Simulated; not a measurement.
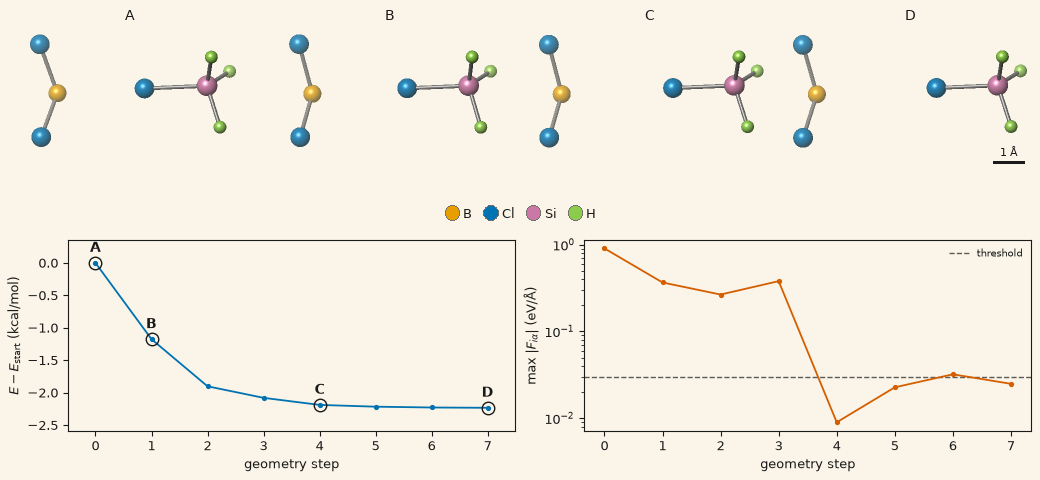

Frames of a relaxation of BSiH$_{3}$Cl$_{3}$ (multiplicity 2), marked on the history of the run. A ball-and-stick model, seen from a free direction.

The run was meant to prepare an end point of a later path (reaction) calculation, from a guessed geometry; whether the relaxed structure still is that end point isn't judged here.

All numbers below come from an electronic-structure code, UHF/6-31G*. Set-up: collinear spin; force threshold 0.03 eV/Å; at most 50 steps.

### Describe the path.

The B atom moves most after the best rigid fit: 0.70 Å. Largest moves by element: B 0.70 Å, Cl 0.61 Å, H 0.37 Å, Si 0.36 Å. Some distances before and after: Cl–Si 2.111 → 2.069 Å. Over 7 geometry steps the energy falls by 2.23 kcal/mol. Largest force component: 0.91 eV/Å at the start, 0.025 eV/Å at the end. From step 0 to 1: the B atom moves most (0.20 Å), energy −1.18 kcal/mol. From step 1 to 4: a Cl atom moves most (0.37 Å), energy −1.01 kcal/mol. From step 4 to 7: Cl atoms move most (0.21 Å), energy −0.04 kcal/mol.

| step | E − E(0), kcal/mol | largest force component, eV/Å |
| --- | --- | --- |
| 0 | 0.00 | 0.9054 |
| 1 | -1.18 | 0.3667 |
| 2 | -1.90 | 0.2663 |
| 3 | -2.08 | 0.3800 |
| 4 | -2.19 | 0.0090 |
| 5 | -2.22 | 0.0227 |
| 6 | -2.23 | 0.0321 |
| 7 | -2.23 | 0.0249 |

Limits of the set-up: the start holds two separate molecules, 3.1 Å apart at their closest, whose relative position is a soft coordinate and is computed without a dispersion correction; Hartree-Fock leaves out electron correlation.

The run behind this (8 atoms in its input) took 20 s of wall time on 2 threads of Arm Neoverse V1, with a peak memory of 0.28 GiB. Launch command: `dft run input.yaml --threads 2 --pin off --max-ram 3072MiB --backend cpu --events-out ev --progress --plain --runs-dir out`. The host was shared, and the program was a development build.
